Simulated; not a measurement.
AlPH$_{5}$O$_{2}$F: geometry relaxation (part 1 of 2)

The run: geometry relaxation of AlPH$_{5}$O$_{2}$F. Method and program: RHF/6-31G*.

The input holds or restrains some coordinates. It belongs to a series of runs on one base structure; here: pulled along the bonds that form and break, towards end B. Figures and captions count atoms from 1; the log counts them from 0 in places.

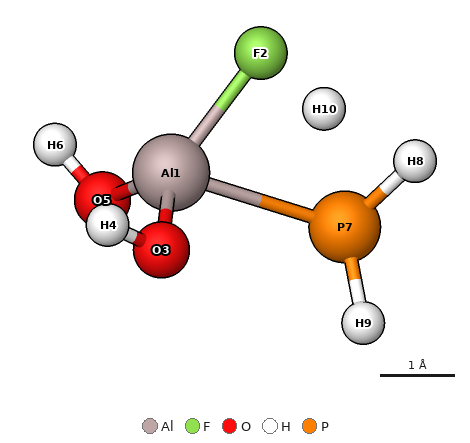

**Figure 1.** The starting structure (ball-and-stick view, seen at a tilt; atoms are numbered from 1 in the order of the input). Sticks mark near contacts. Bond lengths as drawn: Al–F 2.04 Å, Al–O 1.78 Å, Al–P 2.58 Å, H–O 1.01 Å and H–P 1.42 Å.

### Summary

| quantity | value |
| --- | --- |
| outcome | converged under the restraints of the input |
| total energy | −22716.1679 eV |
| mean-field energy | −22716.1679 eV |
| largest force (length of the vector) at the end, held atoms and coordinates included | 0.503 eV/Å |
| hardware | 1 thread of Arm Neoverse V2, 24 GiB of memory available, shared host |
| wall time | 53 s |
| peak memory | 0.18 GiB |

### Input
```yaml
crystal:
  periodic: [false, false, false]
  atoms:
    - { symbol: Al, position_ang: [0.0, 0.0, 0.0] }
    - { symbol: F, position_ang: [0.0, 0.0, 2.04] }
    - { symbol: O, position_ang: [1.5415, 0.0, -0.89] }
    - { symbol: H, position_ang: [1.8414, -0.9519, -1.0449] }
    - { symbol: O, position_ang: [-1.5415, 0.0, -0.89] }
    - { symbol: H, position_ang: [-2.0512, -0.8467, -0.6815] }
    - { symbol: P, position_ang: [0.1156, 2.4456, 0.8135] }
    - { symbol: H, position_ang: [0.6761, 2.4854, 2.1176] }
    - { symbol: H, position_ang: [0.927, 3.2022, -0.0729] }
    - { symbol: H, position_ang: [0.0566, 1.1978, 1.9406] }
basis:
  gaussian: { orbitals: "6-31G*" }
hamiltonian:
  xc: hf
relax:
  f_tol: 0.15
  max_steps: 25
  restrain:
    - { distance: [0, 6], at: 2.28, k: 30.0 }
    - { distance: [9, 1], at: 0.92, k: 30.0 }
    - { distance: [0, 1], at: 2.89, k: 30.0 }
    - { distance: [9, 6], at: 2.62, k: 30.0 }
output:
  orbitals: {}
```

Command:
```bash
dft run input.yaml --threads 1 --pin off --max-ram 2048MiB --backend cpu --events-out ev --progress --plain --runs-dir out
```

### The program's output
```
The last accepted step is kept in [file] (removed where the run ends without a failure and the disk answers)
Engine: dft, aarch64-unknown-linux-gnu
Functional definition: HF
  exchange = exact_x
  correlation = 0
920 factors; integrals over basis functions are off by at most 7.2e-4 eV
mean field evaluation 1: about -22706.5001 eV, gradient 5.4e1 eV
mean field evaluation 2: about -22706.5546 eV, gradient 5.4e1 eV
mean field evaluation 4: about -22712.4503 eV, gradient 3.2e0 eV
mean field evaluation 8: about -22712.5128 eV, gradient 1.2e-1 eV
mean field -22712.51296256 eV, -834.6694562800 hartree, gradient 1.2e-5 eV, S^2 0.000000; 0 other end points of the search recorded, 0 dependent functions left out
the calculation of the forces begins
reference -22712.51296256 eV, -834.6694562800 hartree; 29, 29 occupied and 64, 64 virtual orbitals, 920 factors
relax step   1: F+E_penalty+E_count = -22712.51296256 eV  Δ(F+E_penalty+E_count) = +0.000e0 eV  max|allowed force component| = 4.120e0 eV/Å  E_restraint = 26.57374711 eV  max|allowed force component, restraints' pulls added| = 3.344e1 eV/Å  Δτ_max = 0.0000 Å  (36 SCF iters, accepted)
  distance Al 0 - P 6 = 2.5799 Å
  distance H 9 - F 1 = 1.2032 Å
  distance Al 0 - F 1 = 2.0400 Å
  distance H 9 - P 6 = 1.6825 Å
these checks for a lower state are left out or cut short: starts, cluster_reference, orbital_swaps, neighbouring_geometries, increment
920 factors; integrals over basis functions are off by at most 6.9e-4 eV
mean field evaluation 16: about -22713.8943 eV, gradient 3.3e-3 eV
mean field -22713.89425506 eV, -834.7202178428 hartree, gradient 2.6e-5 eV, S^2 0.000000; 0 other end points of the search recorded, 0 dependent functions left out
[... from here on the field's lines of each further geometry are left out, up to the last ...]
relax step   2: F+E_penalty+E_count = -22713.89425506 eV  Δ(F+E_penalty+E_count) = -1.381e0 eV  max|allowed force component| = 4.125e0 eV/Å  E_restraint = 12.32024654 eV  max|allowed force component, restraints' pulls added| = 2.144e1 eV/Å  Δτ_max = 0.1990 Å  (32 SCF iters, accepted)
relax step   3: F+E_penalty+E_count = -22714.66448750 eV  Δ(F+E_penalty+E_count) = -7.702e-1 eV  max|allowed force component| = 2.810e0 eV/Å  E_restraint = 3.86287406 eV  max|allowed force component, restraints' pulls added| = 9.867e0 eV/Å  Δτ_max = 0.1947 Å  (31 SCF iters, accepted)
relax step   4: F+E_penalty+E_count = -22715.29618741 eV  Δ(F+E_penalty+E_count) = -6.317e-1 eV  max|allowed force component| = 2.470e0 eV/Å  E_restraint = 0.36790155 eV  max|allowed force component, restraints' pulls added| = 2.818e0 eV/Å  Δτ_max = 0.1945 Å  (31 SCF iters, accepted)
relax step   5: F+E_penalty+E_count = -22715.69482281 eV  Δ(F+E_penalty+E_count) = -3.986e-1 eV  max|allowed force component| = 2.050e0 eV/Å  E_restraint = 0.04411260 eV  max|allowed force component, restraints' pulls added| = 2.735e0 eV/Å  Δτ_max = 0.1944 Å  (31 SCF iters, accepted)
relax step   6: F+E_penalty+E_count = -22715.79648208 eV  Δ(F+E_penalty+E_count) = -1.017e-1 eV  max|allowed force component| = 9.360e-1 eV/Å  E_restraint = 0.01448127 eV  max|allowed force component, restraints' pulls added| = 4.901e-1 eV/Å  Δτ_max = 0.2000 Å  (31 SCF iters, accepted)
relax step   7: F+E_penalty+E_count = -22715.85807985 eV  Δ(F+E_penalty+E_count) = -6.160e-2 eV  max|allowed force component| = 8.676e-1 eV/Å  E_restraint = 0.01015992 eV  max|allowed force component, restraints' pulls added| = 1.910e-1 eV/Å  Δτ_max = 0.2000 Å  (31 SCF iters, accepted)
relax step   8: F+E_penalty+E_count = -22715.88302506 eV  Δ(F+E_penalty+E_count) = -2.495e-2 eV  max|allowed force component| = 7.474e-1 eV/Å  E_restraint = 0.01006082 eV  max|allowed force component, restraints' pulls added| = 1.257e-1 eV/Å  Δτ_max = 0.1368 Å  (31 SCF iters, accepted)
relax step   9: F+E_penalty+E_count = -22715.88483199 eV  Δ(F+E_penalty+E_count) = -1.807e-3 eV  max|allowed force component| = 1.425e0 eV/Å  E_restraint = 0.01771213 eV  max|allowed force component, restraints' pulls added| = 1.731e0 eV/Å  Δτ_max = 0.1952 Å  (30 SCF iters, rejected (line search))
relax step  10: F+E_penalty+E_count = -22715.89886962 eV  Δ(F+E_penalty+E_count) = -1.584e-2 eV  max|allowed force component| = 7.420e-1 eV/Å  E_restraint = 0.00871215 eV  max|allowed force component, restraints' pulls added| = 1.905e-1 eV/Å  Δτ_max = 0.0932 Å  (31 SCF iters, accepted)
relax step  11: F+E_penalty+E_count = -22715.91713737 eV  Δ(F+E_penalty+E_count) = -1.827e-2 eV  max|allowed force component| = 7.295e-1 eV/Å  E_restraint = 0.00953412 eV  max|allowed force component, restraints' pulls added| = 6.561e-1 eV/Å  Δτ_max = 0.0976 Å  (31 SCF iters, accepted)
relax step  12: F+E_penalty+E_count = -22715.94434098 eV  Δ(F+E_penalty+E_count) = -2.720e-2 eV  max|allowed force component| = 7.057e-1 eV/Å  E_restraint = 0.00953709 eV  max|allowed force component, restraints' pulls added| = 6.177e-1 eV/Å  Δτ_max = 0.1499 Å  (32 SCF iters, accepted)
relax step  13: F+E_penalty+E_count = -22715.95409567 eV  Δ(F+E_penalty+E_count) = -9.755e-3 eV  max|allowed force component| = 1.984e0 eV/Å  E_restraint = 0.02805359 eV  max|allowed force component, restraints' pulls added| = 2.754e0 eV/Å  Δτ_max = 0.1972 Å  (30 SCF iters, rejected (line search))
relax step  14: F+E_penalty+E_count = -22715.96840861 eV  Δ(F+E_penalty+E_count) = -2.407e-2 eV  max|allowed force component| = 9.048e-1 eV/Å  E_restraint = 0.00733202 eV  max|allowed force component, restraints' pulls added| = 1.076e0 eV/Å  Δτ_max = 0.0962 Å  (31 SCF iters, accepted)
relax step  15: F+E_penalty+E_count = -22716.00098267 eV  Δ(F+E_penalty+E_count) = -3.257e-2 eV  max|allowed force component| = 6.818e-1 eV/Å  E_restraint = 0.00787192 eV  max|allowed force component, restraints' pulls added| = 7.209e-1 eV/Å  Δτ_max = 0.0954 Å  (31 SCF iters, accepted)
relax step  16: F+E_penalty+E_count = -22716.03715555 eV  Δ(F+E_penalty+E_count) = -3.617e-2 eV  max|allowed force component| = 5.798e-1 eV/Å  E_restraint = 0.00723447 eV  max|allowed force component, restraints' pulls added| = 5.318e-1 eV/Å  Δτ_max = 0.1495 Å  (31 SCF iters, accepted)
relax step  17: F+E_penalty+E_count = -22716.08473861 eV  Δ(F+E_penalty+E_count) = -4.758e-2 eV  max|allowed force component| = 5.774e-1 eV/Å  E_restraint = 0.00566749 eV  max|allowed force component, restraints' pulls added| = 2.320e-1 eV/Å  Δτ_max = 0.1994 Å  (31 SCF iters, accepted)
relax step  18: F+E_penalty+E_count = -22716.11589392 eV  Δ(F+E_penalty+E_count) = -3.116e-2 eV  max|allowed force component| = 5.925e-1 eV/Å  E_restraint = 0.00512182 eV  max|allowed force component, restraints' pulls added| = 1.861e-1 eV/Å  Δτ_max = 0.1998 Å  (32 SCF iters, accepted)
relax step  19: F+E_penalty+E_count = -22716.11126492 eV  Δ(F+E_penalty+E_count) = +4.629e-3 eV  max|allowed force component| = 1.443e0 eV/Å  E_restraint = 0.01264229 eV  max|allowed force component, restraints' pulls added| = 2.078e0 eV/Å  Δτ_max = 0.1950 Å  (31 SCF iters, rejected (line search))
relax step  20: F+E_penalty+E_count = -22716.13170373 eV  Δ(F+E_penalty+E_count) = -1.581e-2 eV  max|allowed force component| = 5.379e-1 eV/Å  E_restraint = 0.00442606 eV  max|allowed force component, restraints' pulls added| = 1.502e-1 eV/Å  Δτ_max = 0.0975 Å  (30 SCF iters, accepted)
relax step  21: F+E_penalty+E_count = -22716.14288171 eV  Δ(F+E_penalty+E_count) = -1.118e-2 eV  max|allowed force component| = 6.106e-1 eV/Å  E_restraint = 0.00462868 eV  max|allowed force component, restraints' pulls added| = 5.539e-1 eV/Å  Δτ_max = 0.0958 Å  (31 SCF iters, accepted)
relax step  22: F+E_penalty+E_count = -22716.16066966 eV  Δ(F+E_penalty+E_count) = -1.779e-2 eV  max|allowed force component| = 4.985e-1 eV/Å  E_restraint = 0.00496287 eV  max|allowed force component, restraints' pulls added| = 1.546e-1 eV/Å  Δτ_max = 0.1500 Å  (31 SCF iters, accepted)
the calculation of the forces begins
reference -22716.16790481 eV, -834.8037729301 hartree; 29, 29 occupied and 64, 64 virtual orbitals, 920 factors
relax step  23: F+E_penalty+E_count = -22716.16790481 eV  Δ(F+E_penalty+E_count) = -7.235e-3 eV  max|allowed force component| = 4.078e-1 eV/Å  E_restraint = 0.00468456 eV  max|allowed force component, restraints' pulls added| = 9.472e-2 eV/Å  Δτ_max = 0.1645 Å  (31 SCF iters, accepted)
```

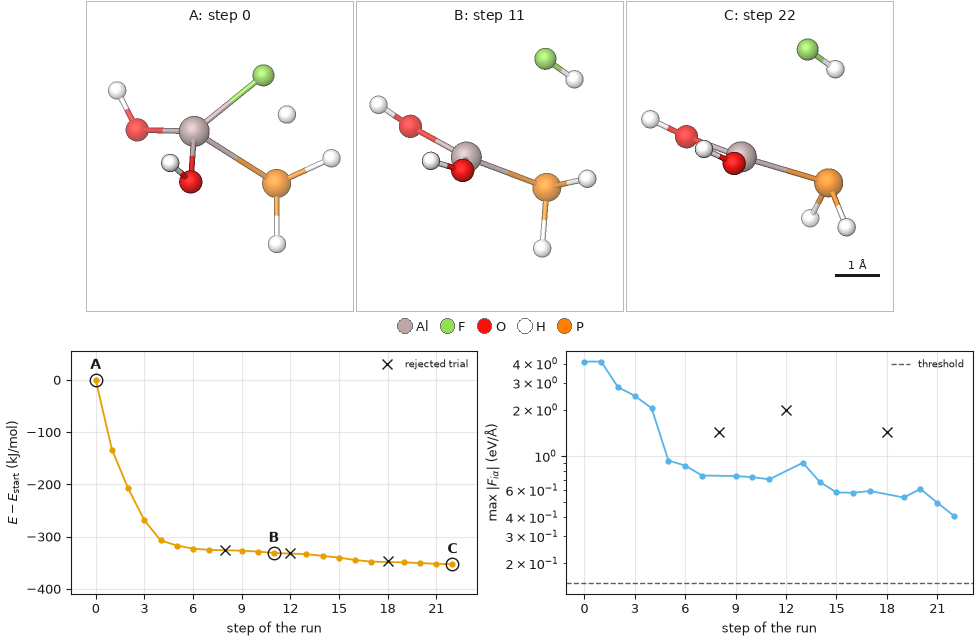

**Figure 2.** Frames of the restrained relaxation (ball-and-stick view, seen at a tilt) above the curves, on which the letters mark them (the first geometry is step 0 here and step 1 in the log).

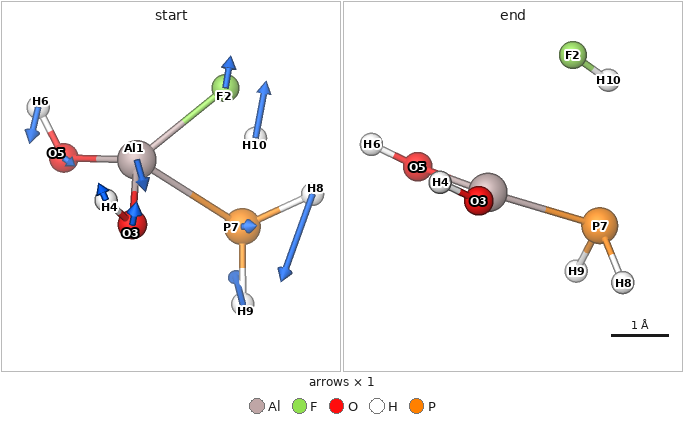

**Figure 3.** Before (left) and after (right) the restrained relaxation, at one scale (ball-and-stick view, seen at a tilt). The blue arrows give the displacements, at true length. The largest move after the best rigid fit is that of H8, 1.83 Å. By element the largest moves are H 1.83 Å, Al 0.62 Å, F 0.60 Å, O 0.47 Å, P 0.34 Å. Among the contacts that change: Al1–F2 2.040 → 2.883 Å, F2–H10 1.203 → 0.918 Å, Al1–P7 2.580 → 2.296 Å, Al1–O3 1.780 → 1.692 Å. New bonds form: F2–H10 (1.20 → 0.92 Å). Bonds break: Al1–F2 (2.04 → 2.88 Å). Among the angles that change: O3–Al1–P7 96.8° → 118.7°, Al1–O3–H4 109.5° → 128.3°, O5–Al1–P7 101.3° → 116.8°. The energy falls by 352.6 kJ/mol in 22 geometry steps. Largest force component: 4.1 eV/Å at the start, 0.41 eV/Å at the end. The line search rejected the trial steps at points 8, 12, 18 (counted from 0) and went back. (Atoms are counted from 1 in the order of the input.)

```
  distance Al 0 - P 6 = 2.2959 Å
  distance H 9 - F 1 = 0.9185 Å
  distance Al 0 - F 1 = 2.8831 Å
  distance H 9 - P 6 = 2.6233 Å
920 factors; integrals over basis functions are off by at most 6.3e-4 eV
mean field -22716.16790481 eV, -834.8037729301 hartree, gradient 1.3e-5 eV, S^2 0.000000; 1 other end points of the search recorded, 0 dependent functions left out
the calculation of the forces begins
reference -22716.16790481 eV, -834.8037729301 hartree; 29, 29 occupied and 64, 64 virtual orbitals, 920 factors
Total energy: -22716.16790481 eV, -834.8037729301 hartree
Atom 0 at     0.186621     0.525176    -0.221798 Å, force    -0.097972    -0.403390    -0.138564 eV/Å
Atom 1 at    -0.348002    -0.223244     2.510653 Å, force     0.012696     0.010084    -0.207565 eV/Å
Atom 2 at     1.552083    -0.429706    -0.513742 Å, force    -0.009258     0.062469     0.062619 eV/Å
Atom 3 at     1.589420    -1.306392    -0.857097 Å, force     0.007151    -0.061157    -0.019494 eV/Å
Atom 4 at    -1.352618     0.206801    -0.846198 Å, force    -0.001225     0.028470     0.037662 eV/Å
Atom 5 at    -1.673695    -0.587733    -1.237918 Å, force    -0.025816    -0.050282    -0.028641 eV/Å
Atom 6 at     0.435736     2.467913     0.975973 Å, force     0.100355     0.407754     0.276391 eV/Å
Atom 7 at     1.737234     2.821970     0.608305 Å, force     0.045517     0.034322    -0.002162 eV/Å
Atom 8 at    -0.251405     3.390294     0.182209 Å, force    -0.035874     0.000812    -0.063586 eV/Å
Atom 9 at    -0.309874     0.667321     2.732014 Å, force     0.004426    -0.029084     0.083341 eV/Å
Dipole moment:    -0.045275    -0.228385    -0.260993 e Å
```

### Trajectory as extended XYZ (Å, eV, eV/Å), 22 of the 23 frames kept, from step=1 to step=23
```
10
Properties=species:S:1:pos:R:3:forces:R:3 step=1 energy=-22712.51296
Al    0.0000    0.0000    0.0000    0.4246   3.6750  -0.4707
F     0.0000    0.0000    2.0400   -0.2444   1.4985  -1.4072
O     1.5415    0.0000   -0.8900   -0.8952  -4.0888   1.0430
H     1.8414   -0.9519   -1.0449   -0.4237   2.7304   0.0386
O    -1.5415    0.0000   -0.8900    0.3476  -3.6718   2.2616
H    -2.0512   -0.8467   -0.6815    0.9587   2.4851  -0.8975
P     0.1156    2.4456    0.8135   -2.1532   1.9150  -1.4375
H     0.6761    2.4854    2.1176    0.5850   0.4436  -0.1029
H     0.9270    3.2022   -0.0729    0.6559  -0.8667   0.9307
H     0.0566    1.1978    1.9406    0.7448  -4.1202   0.0419
10
Properties=species:S:1:pos:R:3:forces:R:3 step=2 energy=-22713.89425
Al    0.0048    0.1111   -0.1049    0.3625   3.5323  -0.5650
F    -0.0032    0.0028    2.1814   -0.0619   2.9744  -1.3579
O     1.5493   -0.0212   -0.8936   -0.6765  -2.8279   0.7188
H     1.8391   -0.9428   -1.0452   -0.0742   1.5168  -0.1371
O    -1.5486   -0.0192   -0.8886    0.4214  -2.5245   1.5717
H    -2.0462   -0.8374   -0.6837    0.4515   1.4493  -0.6402
P     0.0932    2.5052    0.6995   -2.1252  -0.4446   1.2505
H     0.6706    2.4900    2.0887   -0.0108   0.2333  -1.6899
H     0.9479    3.2065   -0.0797    1.5091   0.2164  -0.1754
H     0.0587    1.0374    2.0584    0.2041  -4.1255   1.0245
10
Properties=species:S:1:pos:R:3:forces:R:3 step=3 energy=-22714.66449
Al    0.0104    0.2365   -0.2316    0.1341   2.6665  -0.2375
F    -0.0041    0.0155    2.3119   -0.3548  -2.6433  -0.3191
O     1.5520   -0.0441   -0.8935   -0.3574  -1.4245   0.3687
H     1.8393   -0.9375   -1.0468    0.2205   0.2709  -0.2674
O    -1.5502   -0.0386   -0.8826    0.5138  -1.2396   0.8108
H    -2.0432   -0.8306   -0.6867   -0.0185   0.3921  -0.3137
P     0.0655    2.5298    0.6049   -1.9052  -0.8204   2.8098
H     0.6656    2.4907    2.0532   -0.4504   0.1769  -2.5343
H     0.9714    3.2153   -0.0881    1.8638   0.5860  -0.6694
H     0.0587    0.8955    2.1917    0.3541   2.0355   0.3521
10
Properties=species:S:1:pos:R:3:forces:R:3 step=4 energy=-22715.29619
Al    0.0156    0.3978   -0.3401    0.0503   0.6427  -0.3381
F    -0.0140   -0.0674    2.4271   -0.2285  -1.4161  -0.3824
O     1.5576   -0.0638   -0.8930   -0.5485  -0.3765   0.3440
H     1.8353   -0.9496   -1.0504    0.1495  -0.1832  -0.2220
O    -1.5436   -0.0535   -0.8805    0.7579  -0.3107   0.4640
H    -2.0341   -0.8344   -0.6812   -0.0533  -0.0315  -0.1155
P     0.0122    2.5670    0.5465   -0.7598   0.3248   2.4696
H     0.6463    2.4957    1.9556   -0.6478   0.0066  -2.2445
H     1.0205    3.2172   -0.0970    1.0377   0.1584  -0.3286
H     0.0698    0.8234    2.3453    0.2425   1.1855   0.3535
```
